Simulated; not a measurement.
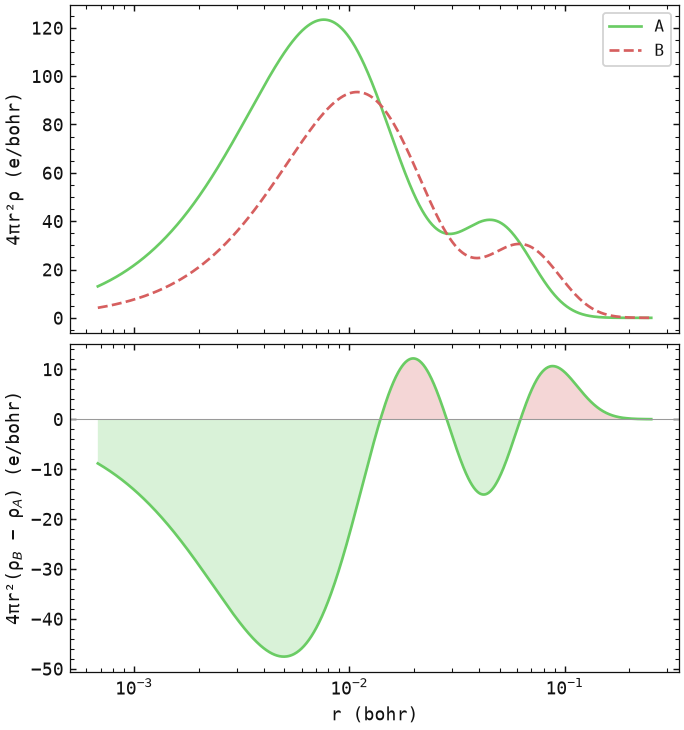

Two nuclei with the same 4 electrons, [He] 2s2, were computed: U⁸⁸⁺; W⁷⁰⁺. The calculation used the in-house radial solver at this level: scalar-relativistic Kohn-Sham, PBE, spin-polarised, spherical densities, point nucleus.

The plot shows both radial densities and the radial density of run B less that of run A; on the logarithmic r axis, areas aren't charges.

### Assign A and B and describe the change of the density.

A is U⁸⁸⁺; B is W⁷⁰⁺. B holds 0.71 electrons more than A where the difference is positive (most at r = 0.020 bohr) and 0.71 electrons fewer where it is negative (most at r = 0.0050 bohr), with no net change. The larger nuclear charge draws every shell in.

Two timed runs behind this took 0.05 s of wall time each, on one thread (processor not recorded).
